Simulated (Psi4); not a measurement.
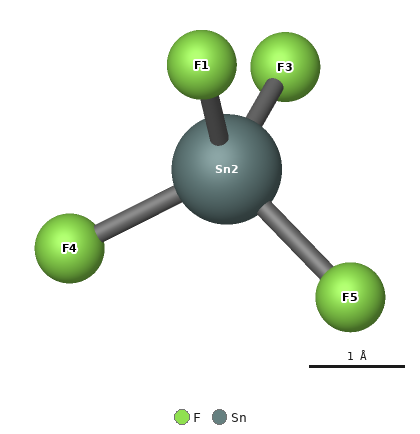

*The structure (ball-and-stick view, seen at a tilt; atoms are numbered from 1 in the order of the input). Sticks mark near contacts.*

## SnF4 (charge −1): single-point calculation

- system: SnF4, charge −1, multiplicity 2
- method: MP2/def2-SVPD, UHF, core potentials def2 (Psi4 1.11)

The geometry was optimised with mp2/def2-SVPD.

### Input file (f4sn.inp)
```
memory 1600 mb

molecule {
  -1 2
  F
  Sn 1 1.913037
  F 2 1.91283 1 109.46248
  F 2 1.912663 3 109.50882 1 119.98545
  F 2 1.912681 4 109.46047 1 120.00606
  units angstrom
  symmetry c1
}

set {
  basis def2-SVPD
  reference uhf
  num_frozen_docc 8
}

energy('mp2')
print_variables()
```

Hardware: 1 thread of Intel Xeon (Granite Rapids), 32 GiB of memory available, shared host.

Run as:
```bash
psi4 -i f4sn.inp -o f4sn.out -n 1
```

### What the program printed
```
Psi4 1.11 release

    SCF Algorithm Type (re)set to DF.

   => Loading Basis Set <=

    Name: DEF2-SVPD
    Role: ORBITAL
    Keyword: BASIS

    !!!  WARNING: ECP capability is in beta. Please check occupations closely.  !!!

         ---------------------------------------------------------
                                   SCF
                              UHF Reference
                        1 Threads,   1525 MiB Core
         ---------------------------------------------------------

  ==> Geometry <==

    Molecular point group: c1
    Full point group: C1

    Geometry (in Angstrom), charge = -1, multiplicity = 2:

       Center              X                  Y                   Z               Mass
    ------------   -----------------  -----------------  -----------------  -----------------
         F           -0.000007221608    -0.000017046754    -1.912971366595    18.998403162730
         SN          -0.000007221608    -0.000017046754     0.000065633405   119.902201630000
         F           -0.000007221608    -1.803547714001     0.637400507078    18.998403162730
         F           -1.561556217457     0.902437407059     0.636791982731    18.998403162730
         F            1.561616237489     0.901234938704     0.638364653040    18.998403162730

  Running in c1 symmetry.

  Rotational constants: A =      0.09097  B =      0.09095  C =      0.09091 [cm^-1]
  Rotational constants: A =   2727.13642  B =   2726.73288  C =   2725.35804 [MHz]
  Nuclear repulsion =  301.441629371368492

  Charge       = -1
  Multiplicity = 2
  Electrons    = 59
  Nalpha       = 30
  Nbeta        = 29

  ==> Algorithm <==

  SCF Algorithm Type is DF.
  DIIS enabled.
  MOM disabled.
  Fractional occupation disabled.
  Guess Type is SAD.
  Energy threshold   = 1.00e-08
  Density threshold  = 1.00e-08
  Integral threshold = 1.00e-12

  ==> Primary Basis <==

  Basis Set: DEF2-SVPD
    Blend: DEF2-SVPD
    Number of shells: 48
    Number of basis functions: 124
    Number of Cartesian functions: 135
    Spherical Harmonics?: true
    Max angular momentum: 2

  Core potential: DEF2-SVPD
    Number of shells: 4
    Number of ECP primitives: 18
    Number of ECP core electrons: 28
    Max angular momentum: 3

   => Loading Basis Set <=

    Name: (DEF2-SVPD AUX)
    Role: JKFIT
    Keyword: DF_BASIS_SCF

  ==> Integral Setup <==

  DFHelper Memory: AOs need 0.065 GiB; user supplied 1.118 GiB.
  SCF_SUBTYPE=INCORE selected. In-core MEM_DF algorithm will be used.
  Using in-core AOs.

  ==> MemDFJK: Density-Fitted J/K Matrices <==

    J tasked:                   Yes
    K tasked:                   Yes
    wK tasked:                   No
    Memory [MiB]:              1144
    Algorithm:                 Core
    Schwarz Cutoff:           1E-12
    Mask sparsity (%):       1.4828
    Fitting Condition:        1E-10

   => Auxiliary Basis Set <=

  Basis Set: (DEF2-SVPD AUX)
    Blend: DEF2-UNIVERSAL-JKFIT
    Number of shells: 146
    Number of basis functions: 526
    Number of Cartesian functions: 681
    Spherical Harmonics?: true
    Max angular momentum: 5

  Minimum eigenvalue in the overlap matrix is 8.9438314446E-04.
  Reciprocal condition number of the overlap matrix is 1.3736440885E-04.
    Using symmetric orthogonalization.

  ==> Pre-Iterations <==

  SCF Guess: Superposition of Atomic Densities via on-the-fly atomic UHF (no occupation information).

   -------------------------
    Irrep   Nso     Nmo
   -------------------------
     A        124     124
   -------------------------
    Total     124     124
   -------------------------

  ==> Iterations <==

                           Total Energy        Delta E     RMS |[F,P]|

   @DF-UHF iter SAD:  -608.15207444700468   -6.08152e+02   0.00000e+00
   @DF-UHF iter   1:  -610.71232434402532   -2.56025e+00   6.39267e-03 ADIIS/DIIS
   @DF-UHF iter   2:  -610.84158941052920   -1.29265e-01   4.42157e-03 ADIIS/DIIS
   @DF-UHF iter   3:  -610.93006304686116   -8.84736e-02   2.96199e-04 ADIIS/DIIS
   @DF-UHF iter   4:  -610.93091884155092   -8.55795e-04   1.17784e-04 ADIIS/DIIS
   @DF-UHF iter   5:  -610.93126440120955   -3.45560e-04   4.04114e-05 DIIS
   @DF-UHF iter   6:  -610.93132913998920   -6.47388e-05   1.22230e-05 DIIS
   @DF-UHF iter   7:  -610.93133382413657   -4.68415e-06   5.71846e-06 DIIS
   @DF-UHF iter   8:  -610.93133426706652   -4.42930e-07   1.43956e-06 DIIS
   @DF-UHF iter   9:  -610.93133431392073   -4.68542e-08   5.39213e-07 DIIS
   @DF-UHF iter  10:  -610.93133432086915   -6.94843e-09   1.74501e-07 DIIS
   @DF-UHF iter  11:  -610.93133432171385   -8.44693e-10   4.77493e-08 DIIS
   @DF-UHF iter  12:  -610.93133432179502   -8.11724e-11   1.90543e-08 DIIS
   @DF-UHF iter  13:  -610.93133432181207   -1.70530e-11   7.65952e-09 DIIS
  Energy and wave function converged.

  ==> Post-Iterations <==

   @Spin Contamination Metric:   6.711604149E-03
   @S^2 Expected:                7.500000000E-01
   @S^2 Observed:                7.567116041E-01
   @S   Expected:                5.000000000E-01
   @S   Observed:                5.000000000E-01

    Orbital Energies [Eh]
    ---------------------

    Alpha Occupied:

       1A    -26.077398     2A    -26.077387     3A    -26.077343
       4A    -26.077304     5A     -5.731570     6A     -3.919468
       7A     -3.919462     8A     -3.919461     9A     -1.353818
      10A     -1.353770    11A     -1.353695    12A     -1.346804
      13A     -1.187184    14A     -1.187177    15A     -1.170698
      16A     -1.170691    17A     -1.170671    18A     -0.575310
      19A     -0.488515    20A     -0.488497    21A     -0.488453
      22A     -0.441370    23A     -0.441350    24A     -0.438488
      25A     -0.438479    26A     -0.438463    27A     -0.431173
      28A     -0.431145    29A     -0.431128    30A     -0.057540

    Alpha Virtual:

      31A      0.240143    32A      0.273111    33A      0.273151
      34A      0.273167    35A      0.302580    36A      0.302595
      37A      0.302605    38A      0.325027    39A      0.325032
      40A      0.386403    41A      0.424798    42A      0.424927
      43A      0.424965    44A      0.467909    45A      0.467930
      46A      0.467968    47A      0.484250    48A      0.484256
      49A      0.484263    50A      0.571132    51A      0.571219
      52A      0.604096    53A      0.651615    54A      0.651696
      55A      0.651720    56A      0.707530    57A      0.707546
      58A      0.707601    59A      0.766584    60A      0.766641
      61A      0.776960    62A      0.887651    63A      0.887667
      64A      0.887709    65A      0.927007    66A      0.927159
      67A      0.927201    68A      0.984014    69A      0.984204
      70A      1.076762    71A      1.076794    72A      1.076826
      73A      1.151295    74A      1.151362    75A      1.151573
      76A      1.180212    77A      1.180257    78A      1.180411
      79A      1.206943    80A      1.287449    81A      1.287481
      82A      1.287492    83A      1.351832    84A      1.351835
      85A      1.860471    86A      1.860498    87A      1.860515
      88A      1.968060    89A      1.968126    90A      1.968249
      91A      2.193942    92A      2.194264    93A      2.293419
      94A      2.342660    95A      2.342679    96A      2.342725
      97A      2.389882    98A      2.511540    99A      2.512043
     100A      2.512201   101A      3.892246   102A      3.892325
     103A      3.911804   104A      3.911813   105A      3.911824
     106A      3.920480   107A      3.920541   108A      3.920562
     109A      3.941415   110A      3.941490   111A      3.947038
     112A      3.963845   113A      3.963882   114A      3.963902
     115A      4.021444   116A      4.021480   117A      4.021571
     118A      4.052229   119A      4.052244   120A      4.052283
     121A     16.730059   122A     16.731499   123A     16.731904
     124A     53.221683

    Beta Occupied:

       1A    -26.069748     2A    -26.069735     3A    -26.069687
       4A    -26.069648     5A     -5.722734     6A     -3.915888
       7A     -3.915887     8A     -3.915884     9A     -1.333396
      10A     -1.333341    11A     -1.333267    12A     -1.324548
      13A     -1.181554    14A     -1.181549    15A     -1.164030
      16A     -1.164023    17A     -1.164004    18A     -0.537694
      19A     -0.462409    20A     -0.462401    21A     -0.462376
      22A     -0.436720    23A     -0.436702    24A     -0.426910
      25A     -0.426882    26A     -0.426863    27A     -0.414234
      28A     -0.414217    29A     -0.414181

    Beta Virtual:

      30A      0.194199    31A      0.289269    32A      0.289280
      33A      0.289292    34A      0.303141    35A      0.312194
      36A      0.312216    37A      0.312222    38A      0.328889
      39A      0.328900    40A      0.390477    41A      0.451321
      42A      0.451437    43A      0.451470    44A      0.475144
      45A      0.475165    46A      0.475186    47A      0.487312
      48A      0.487318    49A      0.487325    50A      0.574646
      51A      0.574735    52A      0.623419    53A      0.668150
      54A      0.668228    55A      0.668251    56A      0.713646
      57A      0.713659    58A      0.713708    59A      0.775104
      60A      0.775145    61A      0.782463    62A      0.895120
      63A      0.895137    64A      0.895183    65A      0.929420
      66A      0.929571    67A      0.929612    68A      0.985961
      69A      0.986150    70A      1.090339    71A      1.090397
      72A      1.090428    73A      1.152571    74A      1.152638
      75A      1.152847    76A      1.187147    77A      1.187194
      78A      1.187353    79A      1.215169    80A      1.295927
      81A      1.295963    82A      1.295970    83A      1.358629
      84A      1.358634    85A      1.864329    86A      1.864356
      87A      1.864374    88A      1.972860    89A      1.972925
      90A      1.973045    91A      2.198114    92A      2.198437
      93A      2.295975    94A      2.345852    95A      2.345872
      96A      2.345920    97A      2.419274    98A      2.535624
      99A      2.536121   100A      2.536279   101A      3.900760
     102A      3.900841   103A      3.919354   104A      3.919361
     105A      3.919375   106A      3.924187   107A      3.924245
     108A      3.924266   109A      3.945809   110A      3.945881
     111A      3.960917   112A      3.970861   113A      3.970894
     114A      3.970915   115A      4.030436   116A      4.030471
     117A      4.030559   118A      4.063885   119A      4.063898
     120A      4.063935   121A     16.736720   122A     16.738155
     123A     16.738558   124A     53.225956

    Final Occupation by Irrep:
              A
    DOCC [    29 ]
    SOCC [     1 ]
    NA   [    30 ]
    NB   [    29 ]

  @DF-UHF Final Energy:  -610.93133432181207

   => Energetics <=

    Nuclear Repulsion Energy =            301.4416293713684922
    One-Electron Energy =               -1547.8115951317715826
    Two-Electron Energy =                 635.4386314385910737
    Total Energy =                       -610.9313343218120735

  UHF NO Occupations:
  HONO-2 :   28  A 1.9990185
  HONO-1 :   29  A 1.9990177
  HONO-0 :   30  A 1.0000000
  LUNO+0 :   31  A 0.0009823
  LUNO+1 :   32  A 0.0009815
  LUNO+2 :   33  A 0.0009807
  LUNO+3 :   34  A 0.0001417

Computation Completed

Properties will be evaluated at   0.000000,   0.000000,   0.000000 [a0]

Properties computed using the SCF density matrix

 Multipole Moments:

 ------------------------------------------------------------------------------------
     Multipole            Electronic (a.u.)      Nuclear  (a.u.)        Total (a.u.)
 ------------------------------------------------------------------------------------

 L = 1.  Multiply by 2.5417464519 to convert [e a0] to [Debye]
 Dipole X            :         -0.0005153            0.0004749           -0.0000404
 Dipole Y            :         -0.0005745            0.0011211            0.0005465
 Dipole Z            :          0.0053162           -0.0043163            0.0009999
 Magnitude           :                                                    0.0011402

 ------------------------------------------------------------------------------------

	total time  =          2 seconds =       0.03 minutes

  //>>>>>>>>>>>>>>>>>>>>>>>>>>>>>>>>>>>//
  //               DFMP2               //
  //<<<<<<<<<<<<<<<<<<<<<<<<<<<<<<<<<<<//

   => Loading Basis Set <=

    Name: (DEF2-SVPD AUX)
    Role: RIFIT
    Keyword: DF_BASIS_MP2

	 --------------------------------------------------------
	                          DF-MP2
	      2nd-Order Density-Fitted Moller-Plesset Theory
	              UMP2 Wavefunction,   1 Threads

	 --------------------------------------------------------

	 --------------------------------------------------------
	                 NBF =   124, NAUX =   386
	 --------------------------------------------------------
	   CLASS    FOCC     OCC    AOCC    AVIR     VIR    FVIR
	   ALPHA       8      30      22      94      94       0
	    BETA       8      29      21      95      95       0
	 --------------------------------------------------------

	-----------------------------------------------------------
	 ==================> DF-MP2 Energies <====================
	-----------------------------------------------------------
	 Reference Energy          =    -610.9313343218120735 [Eh]
	 Singles Energy            =      -0.0000000000000000 [Eh]
	 Same-Spin Energy          =      -0.2698970542755496 [Eh]
	 Opposite-Spin Energy      =      -0.6663963709133870 [Eh]
	 Correlation Energy        =      -0.9362934251889365 [Eh]
	 Total Energy              =    -611.8676277470010518 [Eh]
	-----------------------------------------------------------
	 ================> DF-SCS-MP2 Energies <==================
	-----------------------------------------------------------
	 SCS Same-Spin Scale       =       0.3333333333333333 [-]
	 SCS Opposite-Spin Scale   =       1.2000000000000000 [-]
	 SCS Same-Spin Energy      =      -0.0899656847585165 [Eh]
	 SCS Opposite-Spin Energy  =      -0.7996756450960644 [Eh]
	 SCS Correlation Energy    =      -0.8896413298545809 [Eh]
	 SCS Total Energy          =    -611.8209756516666857 [Eh]
	-----------------------------------------------------------

	total time  =          0 seconds =       0.00 minutes

  Variable Map:
  ----------------------------------------------------------------------------
  "CURRENT CORRELATION ENERGY"           =>      -0.936293425189
  "CURRENT ENERGY"                       =>    -611.867627747001
  "CURRENT REFERENCE ENERGY"             =>    -610.931334321812
  "CUSTOM SCS-MP2 CORRELATION ENERGY"    =>      -0.889641329855
  "CUSTOM SCS-MP2 TOTAL ENERGY"          =>    -611.820975651667
  "DD SOLVATION ENERGY"                  =>       0.000000000000
  "HF KINETIC ENERGY"                    =>     480.301692484692
  "HF POTENTIAL ENERGY"                  =>   -1091.233026806504
  "HF TOTAL ENERGY"                      =>    -610.931334321812
  "HF VIRIAL RATIO"                      =>       2.271974144337
  "MP2 CORRELATION ENERGY"               =>      -0.936293425189
  "MP2 DOUBLES ENERGY"                   =>      -0.936293425189
  "MP2 OPPOSITE-SPIN CORRELATION ENERGY" =>      -0.666396370913
  "MP2 SAME-SPIN CORRELATION ENERGY"     =>      -0.269897054276
  "MP2 SINGLES ENERGY"                   =>      -0.000000000000
  "MP2 TOTAL ENERGY"                     =>    -611.867627747001
  "NUCLEAR REPULSION ENERGY"             =>     301.441629371368
  "ONE-ELECTRON ENERGY"                  =>   -1547.811595131772
  "PCM POLARIZATION ENERGY"              =>       0.000000000000
  "PE ENERGY"                            =>       0.000000000000
  "SCF ITERATION ENERGY"                 =>    -610.931334321812
  "SCF ITERATIONS"                       =>      13.000000000000
  "SCF TOTAL ENERGY"                     =>    -610.931334321812
  "SCS-MP2 CORRELATION ENERGY"           =>      -0.889641329855
  "SCS-MP2 TOTAL ENERGY"                 =>    -611.820975651667
  "TWO-ELECTRON ENERGY"                  =>     635.438631438591

  Array Variable Map:
  ----------------------------------------------------------------------------
  "CURRENT DIPOLE"                       =>      -0.000040378465 ... 0.000999914094 1 by 3
  "SCF DIPOLE"                           =>      -0.000040378465 ... 0.000999914094 1 by 3
  "SCF TOTAL ENERGIES"                   =>    -608.152074447005 ... -610.931334321812 1 by 14

    Psi4 run time: 0:00:02.41
```

### Summary

```csv
quantity,value
outcome,converged
total energy,−611.867628 hartree
SCF energy,−610.931334 hartree
MP2 energy,−611.867628 hartree
correlation energy,−0.936293 hartree
basis functions,124
⟨S²⟩,0.757
wall time,3.3 s
peak memory,0.26 GiB
```
